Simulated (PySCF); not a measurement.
# C₄H₉NO₂: runs on many settings

Which settings matter for C₄H₉NO₂ (`CNC(=O)COC`)?

Computed with PySCF 2.14.0, with density-fitted response routines of our own, on a single molecule in the gas phase. Atoms are numbered from 0 throughout.

**1. The molecule as given**

16 atoms, charge 0, multiplicity 1; geometry from: GFN2-xTB.

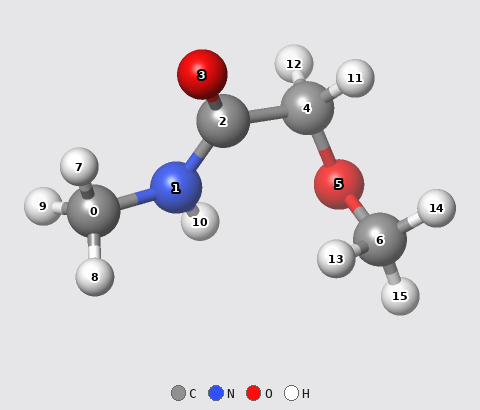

The starting geometry (carbon grey, nitrogen blue, oxygen red, hydrogen white), atoms numbered; sticks join atoms by distance.

**2. Excited states and response: HF/IGLO-II**

Job settings and geometry (Å):

```
{"job": {"kind": "uv", "xc": "HF", "basis": "IGLO-II", "nstates": 3, "ntriplets": 5, "tda": false, "grid": 0, "scf": {"level_shift": 2.0, "max_cycle": 80}}, "charge": 0, "multiplicity": 1}
C      2.446296     0.237403    -0.197777
N      1.055013    -0.093429    -0.367636
C      0.364124    -0.860249     0.494970
O      0.823345    -1.344600     1.507182
C     -1.086668    -1.091363     0.052425
O     -1.603292    -0.054741    -0.751118
C     -1.964214     1.090885    -0.013801
H      2.783504    -0.233485     0.724715
H      2.581930     1.318558    -0.123939
H      3.037181    -0.140819    -1.034369
H      0.567431     0.250085    -1.182572
H     -1.704979    -1.259127     0.943049
H     -1.110583    -1.997041    -0.561612
H     -1.110468     1.504781     0.534001
H     -2.762399     0.860467     0.700656
H     -2.323822     1.821620    -0.735585
```

Level: TDDFT HF/IGLO-II, vertical, gas phase, core orbitals frozen in the response.

Command:

```bash
$ OMP_NUM_THREADS=1 python probes_run.py task.json out
```

This one command runs all jobs of the session in turn.

What it wrote:

```text
final grid: 13160 points
cycle   1  E = -360.3902085066  dE =  1.947e+00  |g| = 1.557e+00  |ddm| = 2.875e+00
cycle   2  E = -360.8264343197  dE = -4.362e-01  |g| = 6.490e-01  |ddm| = 5.196e-01
cycle   3  E = -360.9127738837  dE = -8.634e-02  |g| = 3.833e-01  |ddm| = 2.485e-01
cycle   4  E = -360.9465326903  dE = -3.376e-02  |g| = 2.401e-01  |ddm| = 1.788e-01
cycle   5  E = -360.9613234727  dE = -1.479e-02  |g| = 1.552e-01  |ddm| = 1.318e-01
cycle   6  E = -360.9679888522  dE = -6.665e-03  |g| = 1.039e-01  |ddm| = 9.586e-02
cycle   7  E = -360.9711678553  dE = -3.179e-03  |g| = 7.336e-02  |ddm| = 6.925e-02
cycle   8  E = -360.9728172353  dE = -1.649e-03  |g| = 5.268e-02  |ddm| = 5.007e-02
cycle   9  E = -360.9737143969  dE = -8.972e-04  |g| = 3.901e-02  |ddm| = 3.808e-02
cycle  10  E = -360.9742167225  dE = -5.023e-04  |g| = 2.946e-02  |ddm| = 2.883e-02
cycle  11  E = -360.9745086112  dE = -2.919e-04  |g| = 2.280e-02  |ddm| = 2.303e-02
cycle  12  E = -360.9746780004  dE = -1.694e-04  |g| = 1.744e-02  |ddm| = 1.762e-02
cycle  13  E = -360.9747736348  dE = -9.563e-05  |g| = 1.376e-02  |ddm| = 1.364e-02
cycle  14  E = -360.9748298922  dE = -5.626e-05  |g| = 1.064e-02  |ddm| = 1.036e-02
cycle  15  E = -360.9748620383  dE = -3.215e-05  |g| = 8.191e-03  |ddm| = 7.709e-03
cycle  16  E = -360.9748809568  dE = -1.892e-05  |g| = 6.228e-03  |ddm| = 5.804e-03
cycle  17  E = -360.9748918727  dE = -1.092e-05  |g| = 4.828e-03  |ddm| = 4.370e-03
cycle  18  E = -360.9748983871  dE = -6.514e-06  |g| = 3.749e-03  |ddm| = 3.347e-03
cycle  19  E = -360.9749023090  dE = -3.922e-06  |g| = 2.928e-03  |ddm| = 2.588e-03
cycle  20  E = -360.9749046706  dE = -2.362e-06  |g| = 2.288e-03  |ddm| = 2.001e-03
cycle  21  E = -360.9749060931  dE = -1.422e-06  |g| = 1.795e-03  |ddm| = 1.553e-03
cycle  22  E = -360.9749069534  dE = -8.604e-07  |g| = 1.421e-03  |ddm| = 1.217e-03
cycle  23  E = -360.9749074826  dE = -5.291e-07  |g| = 1.123e-03  |ddm| = 9.699e-04
cycle  24  E = -360.9749078009  dE = -3.183e-07  |g| = 8.848e-04  |ddm| = 7.584e-04
cycle  25  E = -360.9749079879  dE = -1.870e-07  |g| = 6.888e-04  |ddm| = 5.773e-04
cycle  26  E = -360.9749080988  dE = -1.110e-07  |g| = 5.309e-04  |ddm| = 4.450e-04
cycle  27  E = -360.9749081641  dE = -6.529e-08  |g| = 4.020e-04  |ddm| = 3.396e-04
cycle  28  E = -360.9749082021  dE = -3.794e-08  |g| = 3.058e-04  |ddm| = 2.603e-04
cycle  29  E = -360.9749082244  dE = -2.230e-08  |g| = 2.340e-04  |ddm| = 2.035e-04
cycle  30  E = -360.9749082378  dE = -1.340e-08  |g| = 1.799e-04  |ddm| = 1.613e-04
cycle  31  E = -360.9749082459  dE = -8.087e-09  |g| = 1.393e-04  |ddm| = 1.276e-04
cycle  32  E = -360.9749082508  dE = -4.901e-09  |g| = 1.079e-04  |ddm| = 1.009e-04
cycle  33  E = -360.9749082537  dE = -2.967e-09  |g| = 8.384e-05  |ddm| = 7.914e-05
cycle  34  E = -360.9749082555  dE = -1.804e-09  |g| = 6.530e-05  |ddm| = 6.234e-05
cycle  35  E = -360.9749082566  dE = -1.100e-09  |g| = 5.095e-05  |ddm| = 4.902e-05
cycle  36  E = -360.9749082573  dE = -6.710e-10  |g| = 3.983e-05  |ddm| = 3.859e-05
cycle  37  E = -360.9749082577  dE = -4.068e-10  |g| = 3.117e-05  |ddm| = 3.039e-05
level shift removed, Fock matrix diagonalised once more
converged SCF energy = -360.9749082577

Static polarisability (au): isotropic 55.263, principal 46.656 58.280 60.853

Singlet excitations
state   eV       nm        f      main configurations
  1   6.6821    185.5   0.00145   H-1->L+2 0.37, H-1->L+6 0.13, H-1->L+3 0.11
  2   8.5528    145.0   0.08230   H->L 0.55, H->L+2 0.17, H->L+5 0.08
  3   8.6259    143.7   0.15849   H->L+2 0.27, H->L+3 0.14, H->L+1 0.12

Triplet excitations (Tamm-Dancoff, eV): 5.9098 6.2222 8.1765 8.9785 9.2524
```

Run time: 17 s. Hardware: 1 thread of Arm Neoverse V1, shared host; peak memory 0.78 GiB.

Despite a large level shift, the SCF converged in 37 cycles.

Frontier orbitals and where they lie:

```
orbital      eV                        atoms
 HOMO−3  -13.63    O5 27 %, O3 18 %, C4 12 %
 HOMO−2  -12.76    O5 46 %, O3 18 %, H14 9 %
 HOMO−1  -11.13    O3 48 %, O5 19 %, C4 12 %
   HOMO  -10.60     N1 53 %, O3 30 %, H8 4 %
   LUMO    3.91  H10 16 %, H8 15 %, H13 14 %
 LUMO+1    4.58  H9 18 %, H14 18 %, H11 12 %
 LUMO+2    4.72  H12 33 %, C2 20 %, H14 12 %
```

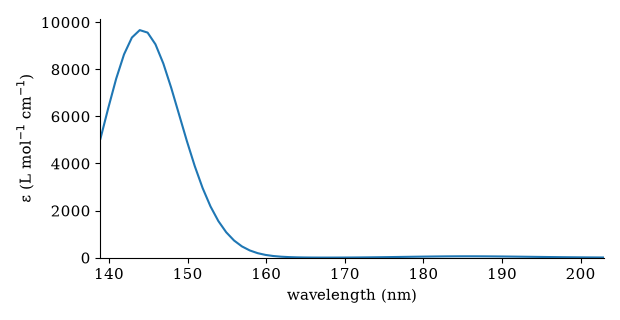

Absorption spectrum: each of the 3 states is a Gaussian band of 0.4 eV half-width at 1/e. Beyond the last state computed it falls off for lack of states.

Ground-state properties from the same run:

```
           property  computed
  dipole moment (D)      3.22
polarisability (Å³)      8.19
 HOMO–LUMO gap (eV)     14.51
      −ε(HOMO) (eV)     10.60
```

**3. Nuclear shieldings: X3LYP/3-21G**

The job, as its differences from that of step 2:

```diff
@@ -1,2 +1,2 @@
-{"job": {"kind": "uv", "xc": "HF", "basis": "IGLO-II", "nstates": 3, "ntriplets": 5, "tda": false, "grid": 0, "scf": {"level_shift": 2.0, "max_cycle": 80}}, "charge": 0, "multiplicity": 1}
+{"job": {"kind": "nmr", "xc": "X3LYP", "basis": "3-21G", "pop": true, "scf": {"aux": "def2-qzvpp-jkfit"}}, "charge": 0, "multiplicity": 1}
 C      2.446296     0.237403    -0.197777
```

Level: GIAO X3LYP/3-21G NMR shielding, non-relativistic, gas phase.

What it wrote:

```text
final grid: 126592 points
cycle   1  E = -360.6985553010  dE =  9.268e-01  |g| = 9.585e-01  |ddm| = 3.798e+00
cycle   2  E = -360.0406916568  dE =  6.579e-01  |g| = 2.046e+00  |ddm| = 3.509e+00
cycle   3  E = -360.8641581012  dE = -8.235e-01  |g| = 2.780e-01  |ddm| = 2.723e+00
cycle   4  E = -360.8783908955  dE = -1.423e-02  |g| = 1.075e-01  |ddm| = 3.827e-01
cycle   5  E = -360.8804405333  dE = -2.050e-03  |g| = 2.200e-02  |ddm| = 1.058e-01
cycle   6  E = -360.8805537623  dE = -1.132e-04  |g| = 4.619e-03  |ddm| = 2.490e-02
cycle   7  E = -360.8805580614  dE = -4.299e-06  |g| = 1.200e-03  |ddm| = 5.451e-03
cycle   8  E = -360.8805583754  dE = -3.141e-07  |g| = 2.252e-04  |ddm| = 1.494e-03
cycle   9  E = -360.8805583829  dE = -7.495e-09  |g| = 1.146e-04  |ddm| = 3.389e-04
cycle  10  E = -360.8805583856  dE = -2.660e-09  |g| = 1.448e-05  |ddm| = 1.316e-04
cycle  11  E = -360.8805583857  dE = -5.809e-11  |g| = 2.800e-06  |ddm| = 2.564e-05
converged SCF energy = -360.8805583857

GIAO shielding tensors (ppm)
atom      isotropic    diamagn.    paramagn.     s11        s22        s33       span
  0 C      181.186     242.365     -61.179    155.364    183.078    205.117     49.754
  1 N      186.807     325.224    -138.417     96.917    220.226    243.279    146.362
  2 C       61.283     240.340    -179.057    -16.225     75.828    124.248    140.473
  3 O      -19.709     400.222    -419.932   -323.127   -126.255    390.254    713.381
  4 C      137.756     243.553    -105.797    112.177    129.123    171.967     59.790
  5 O      327.085     391.541     -64.456    299.021    335.233    347.002     47.981
  6 C      151.777     245.765     -93.988    122.698    132.011    200.623     77.925
  7 H       29.043      29.274      -0.230     24.122     28.888     34.120      9.998
  8 H       30.753      28.728       2.025     24.890     29.505     37.864     12.973
  9 H       30.790      28.851       1.939     25.011     29.078     38.282     13.271
 10 H       28.568      32.836      -4.268     20.014     31.883     33.808     13.794
 11 H       29.875      30.438      -0.563     25.762     29.902     33.961      8.199
 12 H       28.568      29.657      -1.089     24.728     27.609     33.369      8.641
 13 H       29.729      29.331       0.399     25.053     29.666     34.468      9.415
 14 H       29.994      29.781       0.214     26.219     27.854     35.910      9.691
 15 H       29.261      29.779      -0.518     25.376     26.757     35.649     10.273
```

Run time: 8.1 s. Hardware: 1 thread of Arm Neoverse V1, shared host; peak memory 0.58 GiB.

The references, computed at this level on geometries of the same kind, shield at (ppm): ¹H TMS 33.34, ¹³C TMS 205.5, ¹⁵N NH3 265.6, ¹⁷O H2O 328.3. Their shielding less the atom's gives the shift. The references are single molecules in the gas phase, so shifts against H2O, NH3, PH3, H3PO4 or CFCl3 are not on the usual liquid scales and can be off by tens of ppm. Atoms listed in one row are averaged.

```
        atoms                                          environment  σ (ppm)  δ (ppm)
           C2                                amide carbonyl carbon     61.3    144.2
           C4                 sp3 CH2 bonded to O, α to a carbonyl    137.8     67.7
           C6                            methyl carbon bonded to O    151.8     53.7
           C0                            methyl carbon bonded to N    181.2     24.3
          H10                   hydrogen on an amide-type nitrogen    28.57     4.77
     H11, H12  hydrogen on an sp3 CH2 bonded to O, α to a carbonyl    29.22     4.12
H13, H14, H15              hydrogen on a methyl carbon bonded to O    29.66     3.68
   H7, H8, H9              hydrogen on a methyl carbon bonded to N    30.20     3.15
           N1                                  amide-type nitrogen    186.8     78.8
           O3                           amide-type carbonyl oxygen    -19.7    348.0
           O5                                         ether oxygen    327.1      1.2
```

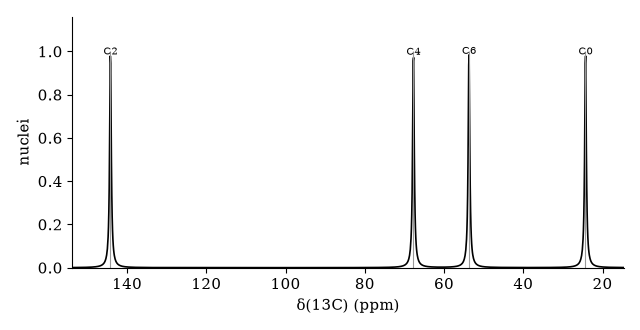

¹³C lines at the computed shifts, without couplings. Lines are broadened to a width of 0.48 ppm (Lorentzian).

Charges from the same density, by scheme (e):

```
atoms  Mulliken    IAO  Hirshfeld  ESP fit
   C0     -0.38  -0.31      -0.03    -0.15
   N1     -0.71  -0.32      -0.09    -0.32
   C2      0.63   0.35       0.14     0.51
   O3     -0.51  -0.45      -0.28    -0.50
   C4     -0.19  -0.13       0.02    -0.18
   O5     -0.51  -0.36      -0.13    -0.34
   C6     -0.31  -0.22       0.00    -0.06
```

Hirshfeld charges:

C0 -0.03; N1 -0.09; C2 0.14; O3 -0.28; C4 0.02; O5 -0.13; C6 0.00; H7 0.04; H8 0.03; H9 0.03; H10 0.12; H11 0.03; H12 0.04; H13 0.02; H14 0.03; H15 0.04

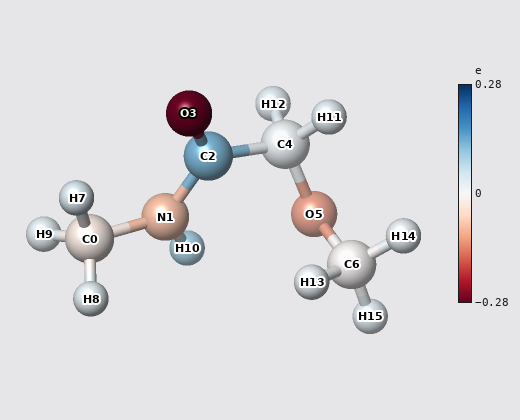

Hirshfeld charges, as colours on the atoms.

Mayer bond orders: C0–N1 0.90, N1–C2 0.99, C2–O3 1.79, C2–C4 0.82, C4–O5 0.89, O5–C6 0.89.

**4. Indirect couplings: X3LYP/IGLO-II**

The job, as its differences from that of step 3:

```diff
@@ -1,2 +1,2 @@
-{"job": {"kind": "nmr", "xc": "X3LYP", "basis": "3-21G", "pop": true, "scf": {"aux": "def2-qzvpp-jkfit"}}, "charge": 0, "multiplicity": 1}
+{"job": {"kind": "j", "xc": "X3LYP", "basis": "IGLO-II"}, "charge": 0, "multiplicity": 1}
 C      2.446296     0.237403    -0.197777
```

Method: X3LYP/IGLO-II indirect spin-spin coupling, non-relativistic, gas phase.

What it wrote:

```text
coarse grid: 13160 points
cycle   1  E = -362.7941202794  dE =  1.011e+00  |g| = 1.028e+00  |ddm| = 2.926e+00
cycle   2  E = -362.1057583817  dE =  6.884e-01  |g| = 2.137e+00  |ddm| = 2.669e+00
cycle   3  E = -362.9695879777  dE = -8.638e-01  |g| = 3.007e-01  |ddm| = 2.097e+00
cycle   4  E = -362.9843927730  dE = -1.480e-02  |g| = 1.454e-01  |ddm| = 3.006e-01
cycle   5  E = -362.9879680511  dE = -3.575e-03  |g| = 3.029e-02  |ddm| = 9.795e-02
cycle   6  E = -362.9881535667  dE = -1.855e-04  |g| = 7.459e-03  |ddm| = 2.430e-02
cycle   7  E = -362.9881635768  dE = -1.001e-05  |g| = 1.935e-03  |ddm| = 5.646e-03
cycle   8  E = -362.9881642102  dE = -6.334e-07  |g| = 8.064e-04  |ddm| = 1.572e-03
final grid: 126592 points
cycle   9  E = -362.9893257142  dE = -5.450e-05  |g| = 7.266e-03  |ddm| = 2.372e-02
cycle  10  E = -362.9893113109  dE =  1.440e-05  |g| = 1.131e-02  |ddm| = 1.032e-02
cycle  11  E = -362.9893352541  dE = -2.394e-05  |g| = 2.582e-03  |ddm| = 7.820e-03
cycle  12  E = -362.9893364679  dE = -1.214e-06  |g| = 3.309e-04  |ddm| = 1.767e-03
cycle  13  E = -362.9893364778  dE = -9.901e-09  |g| = 2.207e-04  |ddm| = 3.279e-04
cycle  14  E = -362.9893364863  dE = -8.491e-09  |g| = 2.825e-05  |ddm| = 1.785e-04
cycle  15  E = -362.9893364865  dE = -1.463e-10  |g| = 8.235e-06  |ddm| = 2.779e-05
converged SCF energy = -362.9893364865

Indirect spin-spin couplings (Hz)
  i      j    bonds     total        FC       PSO       DSO        SD
  0 C    1 N    1    -12.923   -12.260     0.025    -0.096    -0.593
  0 C    2 C    2      0.146     0.424    -0.255    -0.023         -
  0 C    3 O    3     -1.011    -1.416     0.398     0.008         -
  0 C    4 C    3      1.244     1.268     0.053    -0.077         -
  0 C    5 O    4     -0.228    -0.251    -0.005     0.028         -
  0 C    7 H    1    134.630   133.572     0.273     0.785         -
  0 C    8 H    1    133.421   132.151     0.539     0.731         -
  0 C    9 H    1    133.543   132.279     0.537     0.727         -
  0 C   10 H    2      3.752     3.739     0.510    -0.497         -
  0 C   11 H    4      0.580     0.627     0.312    -0.360         -
  0 C   12 H    4     -0.403    -0.375     0.252    -0.281         -
  1 N    2 C    1    -18.264   -21.700     3.683    -0.144    -0.103
  1 N    3 O    2     -0.585     1.362    -2.900    -0.016     0.969
  1 N    4 C    2     -9.198    -9.325     0.104    -0.017     0.040
  1 N    5 O    3      0.673     0.768    -0.081     0.013    -0.027
  1 N    7 H    2      1.826     2.066    -0.229     0.015    -0.025
  1 N    8 H    2      0.104     0.205    -0.147     0.045     0.001
  1 N    9 H    2      0.300     0.406    -0.154     0.047     0.002
  1 N   10 H    1    -90.943   -88.254    -1.863    -0.517    -0.309
  1 N   11 H    3     -1.171    -1.182    -0.149     0.166    -0.006
  1 N   12 H    3      0.183     0.191    -0.052     0.038     0.006
  2 C    3 O    1     30.743    17.957    12.903    -0.117         -
  2 C    4 C    1     55.358    56.214    -1.207     0.351         -
  2 C    5 O    2     -0.902    -1.132     0.262    -0.032         -
  2 C    6 C    3      0.111     0.104    -0.024     0.032         -
  2 C    7 H    3      3.855     4.288    -0.591     0.158         -
  2 C    8 H    3      2.471     2.559     0.227    -0.316         -
  2 C    9 H    3      2.572     2.658     0.227    -0.313         -
  2 C   10 H    2      4.807     6.098    -1.038    -0.253         -
  2 C   11 H    2     -2.325    -2.207    -0.317     0.198         -
  2 C   12 H    2     -4.364    -4.456    -0.142     0.233         -
  2 C   13 H    4      0.549     0.413    -0.327     0.463         -
  2 C   14 H    4      0.519     0.503     0.060    -0.044         -
  2 C   15 H    4     -0.261    -0.248     0.219    -0.231         -
  3 O    4 C    2     -4.144    -4.987     0.826     0.016         -
  3 O    7 H    4      0.307     0.035     0.483    -0.211         -
  3 O    8 H    4     -0.203    -0.412     0.054     0.156         -
  3 O    9 H    4     -0.266    -0.470     0.048     0.156         -
  3 O   10 H    3      0.609    -1.146     1.321     0.433         -
  3 O   11 H    3     -0.447    -0.624     0.186    -0.010         -
  3 O   12 H    3     -0.624    -0.653    -0.112     0.141         -
  3 O   13 H    5     -0.176    -0.117    -0.072     0.012         -
  4 C    5 O    1     27.478    27.673    -0.057    -0.138         -
  4 C    6 C    2     -1.568    -1.262    -0.282    -0.024         -
  4 C    7 H    4     -0.419    -0.378     0.224    -0.265         -
  4 C    8 H    4     -0.235    -0.209     0.246    -0.273         -
  4 C    9 H    4     -0.451    -0.425     0.223    -0.249         -
  4 C   10 H    3      0.435     0.451    -0.256     0.240         -
  4 C   11 H    1    144.936   144.138    -0.339     1.137         -
  4 C   12 H    1    139.029   138.106    -0.177     1.099         -
  4 C   13 H    3      2.129     2.203    -0.114     0.041         -
  4 C   14 H    3      2.439     2.462    -0.035     0.012         -
  4 C   15 H    3     12.132    12.210     0.501    -0.580         -
  5 O    6 C    1     25.621    26.327    -0.592    -0.114         -
  5 O    7 H    5     -0.236    -0.230    -0.148     0.142         -
  5 O   10 H    4      0.538     0.402     0.506    -0.371         -
  5 O   11 H    2     -1.832    -1.295    -0.645     0.109         -
  5 O   12 H    2    -12.468   -11.931    -0.557     0.020         -
  5 O   13 H    2     -2.606    -1.999    -0.724     0.117         -
  5 O   14 H    2     -2.888    -2.319    -0.702     0.133         -
  5 O   15 H    2    -12.894   -12.217    -0.737     0.061         -
  6 C   11 H    3      4.975     4.957    -0.053     0.070         -
  6 C   12 H    3     10.434    10.511     0.523    -0.600         -
  6 C   13 H    1    135.309   134.432     0.008     0.869         -
  6 C   14 H    1    136.235   135.379     0.039     0.817         -
  6 C   15 H    1    139.484   138.663     0.041     0.779         -
  7 H    8 H    2    -13.477   -13.362     2.320    -2.435         -
  7 H    9 H    2    -13.698   -13.580     2.327    -2.445         -
  7 H   10 H    3     12.148    12.245     3.417    -3.514         -
  8 H    9 H    2    -10.789   -10.698     2.510    -2.601         -
  8 H   10 H    3      1.375     1.532     0.732    -0.889         -
  8 H   11 H    5      0.802     0.924     1.036    -1.159         -
  8 H   12 H    5      0.574     0.682     1.194    -1.303         -
  9 H   10 H    3      1.629     1.787     0.709    -0.867         -
  9 H   12 H    5      0.911     0.987     0.509    -0.585         -
 10 H   12 H    4     -0.521    -0.438    -0.141     0.059         -
 11 H   12 H    2    -14.976   -14.936     1.712    -1.752         -
 11 H   13 H    4      0.515     0.596     0.000    -0.081         -
 11 H   14 H    4      0.284     0.159    -1.613     1.737         -
 11 H   15 H    4     -0.390    -0.214     1.662    -1.837         -
 12 H   13 H    4     -0.834    -0.641     1.853    -2.046         -
 12 H   14 H    4     -0.266    -0.098     1.372    -1.540         -
 12 H   15 H    4      0.784     0.921     1.877    -2.014         -
 13 H   14 H    2     -8.772    -8.664     2.066    -2.174         -
 13 H   15 H    2    -11.187   -11.037     2.214    -2.364         -
 14 H   15 H    2    -11.676   -11.504     2.327    -2.498         -
```

Wall time 37 s (1 thread of Arm Neoverse V1, shared host); peak memory 0.94 GiB.

A choice of the couplings up to four bonds, sorted by the number of bonds, with means over like pairs; isotopes 13C, 1H, 15N, 17O:

```
   pair  bonds  J (Hz)  Fermi contact (Hz)  dihedral (°)
 C4–H11      1   142.0               141.1             –
 C6–H13      1   137.0               136.2             –
  C0–H7      1   133.9               132.7             –
 N1–H10      1   -90.9               -88.3             –
  C2–C4      1    55.4                56.2             –
  C2–O3      1    30.7                18.0             –
  C4–O5      1    27.5                27.7             –
  O5–C6      1    25.6                26.3             –
  N1–C2      1   -18.3               -21.7             –
H11–H12      2   -15.0               -14.9             –
  H7–H8      2   -12.7               -12.5             –
H13–H14      2   -10.5               -10.4             –
  N1–C4      2    -9.2                -9.3             –
 O5–H11      2    -7.2                -6.6             –
 O5–H13      2    -6.1                -5.5             –
 C2–H10      2     4.8                 6.1             –
  O3–C4      2    -4.1                -5.0             –
 C0–H10      2     3.8                 3.7             –
 C6–H11      3     7.7                 7.7             –
 C4–H13      3     5.6                 5.6             –
 H7–H10      3     5.1                 5.2             –
  C2–H7      3     3.0                 3.2             –
  C0–C4      3     1.2                 1.3          -178
  C0–O3      3    -1.0                -1.4             1
```

Means hide unlike values in this fixed geometry: O5–H11 from -12.5 to -1.8 Hz; O5–H13 from -12.9 to -2.6 Hz; C6–H11 from 5.0 to 10.4 Hz. They hold only if the pairs exchange fast.

The spin-dipole term was solved for some atoms only; pairs without it lack that part.

The response was solved for the nuclei of C, H, N alone, so couplings that need other nuclei can be missing.

Quadrupole couplings from the field gradients of the same density:

```
atom  isotope  eQq/h (MHz)     η
  O5      17O        -11.8  0.98
  O3      17O        9.367  0.08
  N1      14N       -4.528  0.16
```

Shifts (X3LYP/3-21G, unscaled) and these couplings together give the proton spectrum at 400 MHz below.

¹H NMR δ 4.77 (br, 1H), 4.12 (s, 2H), 3.68 (s, 3H), 3.15 (d, J = 5.1 Hz, 3H).

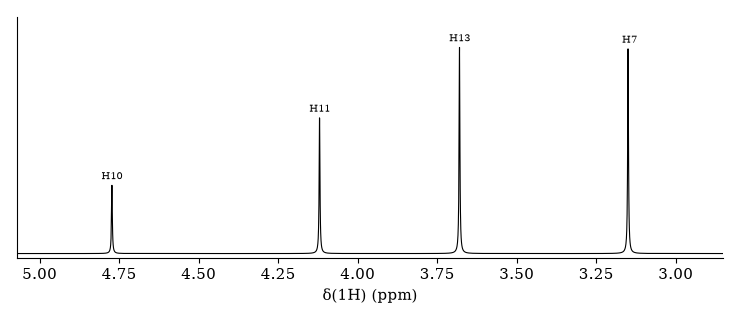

Simulated proton spectrum at 400 MHz, by exact diagonalisation of each spin system; lines 1.2 Hz wide, exchangeable protons uncoupled.

[end of part 1 of 2]
